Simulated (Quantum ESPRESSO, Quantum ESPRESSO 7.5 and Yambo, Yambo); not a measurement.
## CF (chair-type functionalised monolayer): G0W0 on several meshes in Yambo

Aim: the GW shift of CF (chair-type functionalised monolayer) against the k mesh.

Program: Quantum ESPRESSO 7.5 and Yambo 5.3.0. Level of theory: PBE and many-body steps on it, plane waves. Results are calculated unless marked as measured.

**1. The structure**

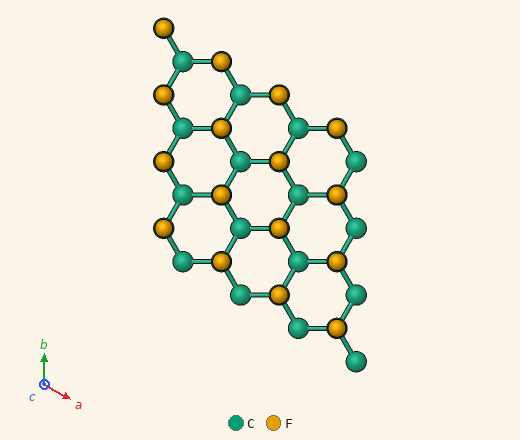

The starting structure, seen from above (carbon teal, fluorine orange). 4×4×1 cells are drawn.

The cell holds 4 atoms: 2 C and 2 F. Cell: a = 2.606 Å, b = 2.606 Å, c = 15.000 Å, α = 90.0°, β = 90.0°, γ = 120.0°. Vacuum lies along c.

The structure was relaxed with PBE. The runs that relaxed it are not among those shown.

**2. Empty states on the mesh, 9×9×1 mesh, 128 bands**

This step: Quantum ESPRESSO 7.5; DFT, PBE, plane waves, norm-conserving pseudopotentials.

The sums over transitions need many empty states on a uniform mesh; this step solves for them.

Contents of pw.in:

```
&control
  calculation = 'nscf'
  prefix = 'x'
  outdir = 'o'
  pseudo_dir = 'pseudo'
/
&system
  ibrav = 0
  nat = 4
  ntyp = 2
  ecutwfc = 74.0
  nbnd = 128
  force_symmorphic = .true.
/
&electrons
  conv_thr = 1e-9
  electron_maxstep = 80
  diago_full_acc = .true.
  diago_thr_init = 5e-6
/
ATOMIC_SPECIES
  C 12.011 C.upf
  F 18.998 F.upf
CELL_PARAMETERS angstrom
  2.6063234569 -0.0000000002 0.0000000000
  -1.3031617282 2.2571423242 0.0000000000
  0.0000000000 0.0000000000 15.0000000000
ATOMIC_POSITIONS crystal
  C 0.3333333333 0.6666666667 0.5163895767
  C 0.6666666667 0.3333333333 0.4836104233
  F 0.3333333333 0.6666666667 0.6078486661
  F 0.6666666667 0.3333333333 0.3921513339
K_POINTS automatic
  9 9 1 0 0 0
```

Command:

```
> OMP_NUM_THREADS=1 mpirun -n 4 pw.x -nk 4 -in pw.in > pw.out
```

Output:

```text
Program PWSCF v.7.5 starts

     This program is part of the open-source Quantum ESPRESSO suite
     for quantum simulation of materials; please cite
         "P. Giannozzi et al., J. Phys.:Condens. Matter 21 395502 (2009);
         "P. Giannozzi et al., J. Phys.:Condens. Matter 29 465901 (2017);
         "P. Giannozzi et al., J. Chem. Phys. 152 154105 (2020);
     in publications or presentations arising from this work. More details at

     Atomic positions and unit cell read from directory:
     o/x.save/

     Message from routine setup:
[...]
k = 0.0000 0.2566 0.0000 (  6400 PWs)   bands (ev):

[...]
[... 4 further rows ...]
    62.5071  62.6569  63.6038  64.0213  64.2170  65.0935  65.3724  65.9436
    66.4897  66.7125  66.9255  68.0569  68.1833  68.6449  69.0780  69.0809

          k = 0.0000 0.3849 0.0000 (  6394 PWs)   bands (ev):

     [... further k-points ...]

     highest occupied, lowest unoccupied level (ev):    -2.8990    0.3004

     XML data file, pseudopotentials, collected wavefunctions

=------------------------------------------------------------------------------=
   JOB DONE.
=------------------------------------------------------------------------------=
```

The job ended after 21 s (4 MPI ranks of Arm Neoverse V1, shared host; peak memory 0.49 GiB; 84 s of CPU time).

Numbers from this step:

```yaml
gap: 3.199 eV
k_of_the_valence_top: 0, 0, 0
k_of_the_conduction_bottom: 0, 0, 0
least_direct_gap: 3.199 eV
k_points_computed: 12
lowest_point_of_the_top_converged_band_above_the_valence_top: 70.2707 eV
```

On this mesh the gap is 3.199 eV.

The density comes from a self-consistent run that is not shown.

**3. Conversion and set-up**

This step: Yambo 5.3.0; conversion and set-up on PBE, plane waves, norm-conserving pseudopotentials.

The states are converted to the many-body program's format and the q mesh is built.

Command:

```
> (cd o/x.save; p2y > p2y.log; mv SAVE ../..); yambo > setup.log
```

Output:

```text
 Yambo, version 5.3.0

 [02] CORE Variables Setup
 =========================

  [02.01] Unit cells
  ==================

  Cell kind             :  HCP
  Atoms in the cell     :  C  F
  number of C  atoms    :  2
  number of F  atoms    :  2

  List of atomic masses
  Mass of C     :  12.01100
  Mass of F     :  18.99800

  List of atomic coordinates    : [cc]
  C1       :  0.68692E-10   2.8436       14.638      order 1
  C2       :   2.46262   1.42179  13.70837  order 2
  F1       :  0.68692E-10   2.8436       17.230      order 3
[...]
K/Q-points units:
 rlu = crystal or reduced units; cc = cartesian coordinates; iku = interal k-units

 Q [ 1]         [rlu]:  0.000000  0.000000  0.000000
 Q [ 2]         [rlu]: -0.45175E-17  0.11111       0.0000
 Q [ 3]         [rlu]: -0.90350E-17  0.22222       0.0000
[...]
Q [ 8]         [rlu]:  0.111111  0.333333  0.000000
 Q [ 9]         [rlu]:  0.111111  0.444444  0.000000
 Q [10]         [rlu]:  0.222222  0.222222  0.000000
 Q [11]         [rlu]:  0.222222  0.333333  0.000000
 Q [12]         [rlu]:  0.333333  0.333333  0.000000

  [03.01] X indexes
  =================

   [03.01.01] Sigma indexes
   ========================

 [06] Game Over & Game summary
```

**4. 9×9×1**

G0W0 replaces the xc potential by the self-energy, built once from these orbitals. Only a window of levels is corrected, while the sums run over the empty bands that the input names.

This step: G0W0 on PBE, plane waves, norm-conserving pseudopotentials.

Contents of gw2.in:

```
HF_and_locXC
gw0
dyson
ppa
em1d
rim_cut
rim_w
RandQpts= 3000000
RandGvec= 100 RL
CUTGeo= "slab z"
RandGvecW= 9 RL
EXXRLvcs= 74 Ry
VXCRLvcs= 296 Ry
Chimod= "HARTREE"
% BndsRnXp
 1 | 65 |
%
NGsBlkXp= 9.5 Ry
% LongDrXp
 1 | 1 | 0 |
%
% GbndRnge
 1 | 65 |
%
DysSolver= "n"
ExtendOut
PPAPntXp= 27.21138 eV
% QPkrange
 1 | 1 | 10 | 13 |
%
```

Command:

```
> OMP_NUM_THREADS=1 mpirun -n 4 yambo -F gw2.in -J gw2 -C gw2 > gw2.log
```

Output:

```text
 Yambo, version 5.3.0

 [02] CORE Variables Setup
 =========================

  [... cell, symmetries and grids as in the set-up ...]

  [02.05] Energies & Occupations
  ==============================

  [X] === General ===
  [X] Electronic Temperature                        :  0.000000  0.000000 [eV K]
  [X] Bosonic    Temperature                        :  0.000000  0.000000 [eV K]
  [X] Finite Temperature mode                       : no
  [X] El. density                                   :  0.24931E+24 [cm-3]
  [X] Fermi Level                                   : -2.898976 [eV]

  [X] === Gaps and Widths ===
  [X] Conduction Band Min                           :  3.199348 [eV]
  [X] Valence Band Max                              :  0.000000 [eV]
  [X] Filled Bands                                  :  11
  [X] Empty Bands                                   :   12  128
  [X] Direct Gap                                    :  3.199348 [eV]
  [X] Direct Gap localized at k                     :  1
  [X] Indirect Gap                                  :  3.199348 [eV]
  [X] Indirect Gap between kpts                     :  1  1
  [X] Last valence band width                       :  2.952157 [eV]
  [X] 1st conduction band width                     :  5.716016 [eV]

 [03] Transferred momenta grid and indexing
 ==========================================

 IBZ Q-points                                      :  12
 BZ  Q-points                                      :   81

 K/Q-points units:
 rlu = crystal or reduced units; cc = cartesian coordinates; iku = interal k-units

 Q [ 1]         [rlu]:  0.000000  0.000000  0.000000
 Q [ 2]         [rlu]: -0.45175E-17  0.11111       0.0000
 Q [ 3]         [rlu]: -0.90350E-17  0.22222       0.0000
 Q [ 4]         [rlu]: -0.13553E-16  0.33333       0.0000
 Q [ 5]         [rlu]: -0.18070E-16  0.44444       0.0000
 Q [ 6]         [rlu]:  0.111111  0.111111  0.000000
 Q [ 7]         [rlu]:  0.111111  0.222222  0.000000
 Q [ 8]         [rlu]:  0.111111  0.333333  0.000000
 Q [ 9]         [rlu]:  0.111111  0.444444  0.000000
 Q [10]         [rlu]:  0.222222  0.222222  0.000000
 Q [11]         [rlu]:  0.222222  0.333333  0.000000
 Q [12]         [rlu]:  0.333333  0.333333  0.000000

 [04] Coloumb potential Random Integration (RIM)
 ===============================================

 Performing RIM of v_slab

  [04.01] RIM initialization
  ==========================

  * Diagonal components only detected *

  8 x (sBL volume)        :  0.041140 [a.u.]
  sBZ random points       :  3000000
  Points outside the sBZ  :  24000829
  RL volume               :  0.416547 [a.u.]
  Integrated volume       :  0.416533 [a.u.]

  [04.02] RIM integrals
  =====================

  Gamma point sphere radius             :  0.038431 [a.u.]
  Points outside the sphere             :  2398884
  [Int_sBZ(q=0) 1/q^2]*(Vol_sBZ)^(-1/3) =:  7.480254
                                 should be <:  7.795600

  Summary of Coulomb integrals for non-metallic bands |Q|[au] RIM/Bare

  Q [1] 0.100000E-4 0.959548 * Q [2] 0.163674 0.994312
  Q [6] 0.283492 1.023673 * Q [3] 0.327348 1.022967
  Q [7] 0.433041 1.017542 * Q [4] 0.491022 1.014511
  Q [10] 0.566983 1.011364 * Q [8] 0.590135 1.010547
  Q [5] 0.654696 1.008651 * Q [11] 0.713438 1.007339
  Q [9] 0.750048 1.006637 * Q [12] 0.850475 1.005177
  Non-periodic chartesian directions : none
  Optical renormalization            :  28.34589 [au]
  Polarizability dimension           : length

 [05] Coloumb potential CutOffslab
 =================================

 Cut directionsZ
 Slab Cutoff:Z
 Symmetry test passed : yes

 [WARNING] [Xp] User bands 1-65 break level degeneracy

 [06] Dipoles
 ============

  [06.01] Setup: observables and procedures
  =========================================

 [07] Dynamic Dielectric Matrix (PPA)
 ====================================

 [WR./gw2//ndb.pp]---------------------------------------------------------------
  Brillouin Zone Q/K grids (IBZ/BZ)                :   12   81   12   81
[...]
X band range                                     :    1   65
  X e/h energy range                               : -1.000000 -1.000000 [eV]
  X Time ordering                                  : R
  X Hxc Kernel                                     : HARTREE
  X Drude frequency                                :  0.000000  0.000000
  X poles                                          :  100.0000 [o/o]
  RL vectors in the sum                            :   8359
  [r,Vnl] included                                 : yes
  Field direction                                  :  0.707107E-5  0.707107E-5   0.00000
  BZ energy Double Grid                            : no
  BZ energy DbGd points                            : 0
  BZ Q point size factor                           : -1.000000
  X Optical Averaged directions                    : none

 [08] Local Exchange-Correlation + Non-Local Fock
 ================================================

 [VXC] Plane waves :   51425
 [EXS] Plane waves :   6461

 QP @ state[ 1 ] K range:  1  1
 QP @ state[ 1 ] b range:  10  13

 [xc] Functional : Perdew, Burke & Ernzerhof(X)+Perdew, Burke & Ernzerhof(C)
 [xc] LIBXC used to calculate xc functional
  PP Number of Atomic Species                      :  2
  NLCC RL compoments                               :   51425
  PP Number of Atomic Species                      :  2
  NLCC RL compoments                               :   51425

 [xc] E_xc :  -12.71787 [Ha]
      E_xc :  -25.43575 [Ry]

  Local XC kind (lXC) : Perdew, Burke & Ernzerhof(X)+Perdew, Burke & Ernzerhof(C)
  Non-Local XC kind (nlXC) : Hartree-Fock

  Corrections @ K [1] :  [eV]
 <10|nlXC|10> = -24.46793  0.11174E-16 <10|lXC|10> = -20.06072 -0.18882E-15
 <11|nlXC|11> = -24.46793  0.53866E-17 <11|lXC|11> = -20.06072 -0.18882E-15
 <12|nlXC|12> = -10.10478  0.19033E-17 <12|lXC|12> = -15.65925 -0.94408E-16
 <13|nlXC|13> = -0.649600 -0.32255E-19 <13|lXC|13> = -1.860418  0.000000

 [09] Dyson equation: Newton solver
 ==================================

  [09.01] RIM-W interpolation
  ===========================

  [WARNING] RIM-W works only for 2D semiconductors with slab cutoff
  Found compatible q grid: 2D
  q_min[ 1 ]:  0.11111      0.38563E-11   0.0000     [rlu]
   0.111111  0.055556  0.000000 [iku]
  q_min[ 2 ]:  0.87303E-11  0.11111       0.0000     [rlu]
   0.18576E-10  0.11111       0.0000     [iku]
  G-vectors :   9
  G-vectors loaded:   63
  Number of interpolated frequencies:  2

  Evaluating coefficients q = 0
  Evaluating coefficients q = 0

  [09.02] RIM-W integrals
  =======================

  8 x (sBL volume)        :  0.041140 [a.u.]
  sBZ random points       :  3000000
  Points outside the sBZ  :  24000829
  RL volume               :  0.416547 [a.u.]
  Integrated volume       :  0.416533 [a.u.]

  [09.03] RIM integrals
  =====================

  Comparison between head Wc = W - v averages: < Wc > [au] RIM-W/RIM

   < -Wc [Q = 1] > 0.125007E-1 0.688351E-5 * < -Wc [Q = 2] > 0.003039 0.002921
   < -Wc [Q = 3] > 0.619641E-3 0.609475E-3 * < -Wc [Q = 4] > 0.223720E-3 0.221574E-3
   < -Wc [Q = 5] > 0.105433E-3 0.104812E-3 * < -Wc [Q = 6] > 0.881265E-3 0.864571E-3
   < -Wc [Q = 7] > 0.309943E-3 0.306789E-3 * < -Wc [Q = 8] > 0.139833E-3 0.139004E-3
   < -Wc [Q = 9] > 0.734583E-4 0.732059E-4 * < -Wc [Q = 10] > 0.156402E-3 0.155549E-3
   < -Wc [Q = 11] > 0.852941E-4 0.850380E-4 * < -Wc [Q = 12] > 0.526494E-4 0.525721E-4

  Comparison between head Wc = W - v averages: < Wc > [au] RIM-W/RIM

   < -Wc [G = 1,G`=0] > 0.125007E-1 0.688351E-5 * < -Wc [G = 2,G`=0] >-0.001228 0.000000
   < -Wc [G = 3,G`=0] >-0.001228 0.000000 * < -Wc [G = 4,G`=0] > 0.544771E-4  0.00000
   < -Wc [G = 5,G`=0] > 0.544801E-4  0.00000 * < -Wc [G = 6,G`=0] > 0.124066E-4  0.00000
   < -Wc [G = 7,G`=0] > 0.124031E-4  0.00000 * < -Wc [G = 8,G`=0] >-0.437009E-5  0.00000
   < -Wc [G = 9,G`=0] >-0.436981E-5  0.00000

 [10] G0W0 (W PPA)
 =================

 [  GW  ] Bands range     :    1   65
 [GW/PPA] G damping       :  0.100000 [eV]

 QP @ state[ 1 ] K range:  1  1
 QP @ state[ 1 ] b range:  10  13

  Sc/G bands                                       :    1   65
  Sc/G damping                                     :  0.100000 ev
  Sc bands terminator                              : no
  Sx RL components                                 :   6461

  QP @ state[ 1 ] K range                          :  1  1
  QP @ state[ 1 ] b range                          :  10  13
  GF energies kind                                 : Perdew, Burke & Ernzerhof(X)+Perdew, Burke & Ernzerhof(C)
  GF WF`s kind                                     : Perdew, Burke & Ernzerhof(X)+Perdew, Burke & Ernzerhof(C)
  Xs energies kind                                 : Perdew, Burke & Ernzerhof(X)+Perdew, Burke & Ernzerhof(C)
  Xs WF`s kind                                     : Perdew, Burke & Ernzerhof(X)+Perdew, Burke & Ernzerhof(C)

 [14] Game Over & Game summary
```

This step gave:

- G0W0 gap on the points computed: 6.942 eV
- starting gap on the mesh: 3.199 eV
- k of the valence top: 0, 0, 0
- k of the conduction bottom: 0, 0, 0
- least direct G0W0 gap on the computed points: 6.942 eV
- Z at the valence top: 0.8389
- Z at the conduction bottom: 0.8594

The gap on the mesh goes from 3.20 eV to 6.94 eV, a correction of +3.74 eV.

**5. Empty states on the mesh, 6×6×1 mesh, 65 bands**

This step: Quantum ESPRESSO 7.5; DFT, PBE, plane waves, norm-conserving pseudopotentials.

Edit pw.in of step 2 so:

```diff
@@ -11,3 +11,3 @@
   ecutwfc = 74.0
-  nbnd = 128
+  nbnd = 65
   force_symmorphic = .true.
@@ -33,2 +33,2 @@
 K_POINTS automatic
-  9 9 1 0 0 0
+  6 6 1 0 0 0
```

Command:

```
> OMP_NUM_THREADS=1 mpirun -n 4 pw.x -nk 4 -in pw.in > pw.out
```

Output:

```text
[banner, memory and clock lines left out]
Program PWSCF v.7.5 starts

     Atomic positions and unit cell read from directory:
     o/x.save/

     Message from routine setup:
     using ibrav=0 with symmetry is DISCOURAGED, use correct ibrav instead

     G-vector sticks info

     bravais-lattice index     =            0
     lattice parameter (alat)  =       4.9252  a.u.
     unit-cell volume          =     595.4909 (a.u.)^3
     number of atoms/cell      =            4
     number of atomic types    =            2
     number of electrons       =        22.00
[...]
5.9598   7.5640   8.7883   9.4543  11.1383  11.8398  12.2513  14.7651
[...]
38.2404

          k = 0.0000 0.1925 0.0000 (  6400 PWs)   bands (ev):

[...]
40.2751

          k = 0.0000 0.3849 0.0000 (  6394 PWs)   bands (ev):

[...]
32.0338  32.1315  33.5079  33.8658  34.4410  35.4261  35.8193  35.9990
    36.1682  37.4344  37.8147  37.8949  38.4527  39.5215  39.8558  40.4686
    41.5185

          k =-0.0000-0.5774 0.0000 (  6438 PWs)   bands (ev):

     [... further k-points ...]

     highest occupied, lowest unoccupied level (ev):    -2.8990    0.3004

     XML data file, pseudopotentials, collected wavefunctions
```

Wall time 8 s (4 MPI ranks); peak memory 0.36 GiB; 32 s of CPU time.

This step gave:

```
gap                                                           : 3.199 eV
k of the valence top                                          : 0, 0, 0
k of the conduction bottom                                    : 0, 0, 0
least direct gap                                              : 3.199 eV
k points computed                                             : 7
lowest point of the top converged band, above the valence top : 41.14 eV
```

On this mesh the gap is 3.199 eV.

**6. Conversion and set-up**

This step: Yambo 5.3.0; conversion and set-up on PBE, plane waves, norm-conserving pseudopotentials.

Command:

```
> (cd o/x.save; p2y > p2y.log; mv SAVE ../..); yambo > setup.log
```

Output:

```text
 Yambo, version 5.3.0

 [02] CORE Variables Setup
 =========================

  [02.01] Unit cells
  ==================

  Cell kind             :  HCP
  Atoms in the cell     :  C  F
  number of C  atoms    :  2
  number of F  atoms    :  2

  List of atomic masses
  Mass of C     :  12.01100
  Mass of F     :  18.99800

  List of atomic coordinates    : [cc]
  C1       :  0.68692E-10   2.8436       14.638      order 1
  C2       :   2.46262   1.42179  13.70837  order 2
  F1       :  0.68692E-10   2.8436       17.230      order 3
[...]
BZ  Q-points                                      :   36

 K/Q-points units:
 rlu = crystal or reduced units; cc = cartesian coordinates; iku = interal k-units

 Q [1]          [rlu]:  0.000000  0.000000  0.000000
 Q [2]          [rlu]: -0.67763E-17  0.16667       0.0000
 Q [3]          [rlu]: -0.13553E-16  0.33333       0.0000
 Q [4]          [rlu]:  0.20329E-16 -0.50000       0.0000
 Q [5]          [rlu]:  0.166667  0.166667  0.000000
 Q [6]          [rlu]:  0.166667  0.333333  0.000000
 Q [7]          [rlu]:  0.333333  0.333333  0.000000

  [03.01] X indexes
  =================

   [03.01.01] Sigma indexes
   ========================

 [06] Game Over & Game summary
```

(Continued in part 2 of 2.)

[Paths, hosts, dates, memory and timing lines, banners, echoed tables and standing remarks are left out of the program output.]

[Logs are printed without paths, hosts, clocks, repeated set-up lines and the standing remarks that a program may print on its own settings, such as how far it seeks lower states.]

[Runs of the session that timed out or met a known fault of the program may be left out.]

[Hosts, paths, dates, database ids (printed as entryN), source tags and the programs' standing remarks are cut or masked in the printed files.]
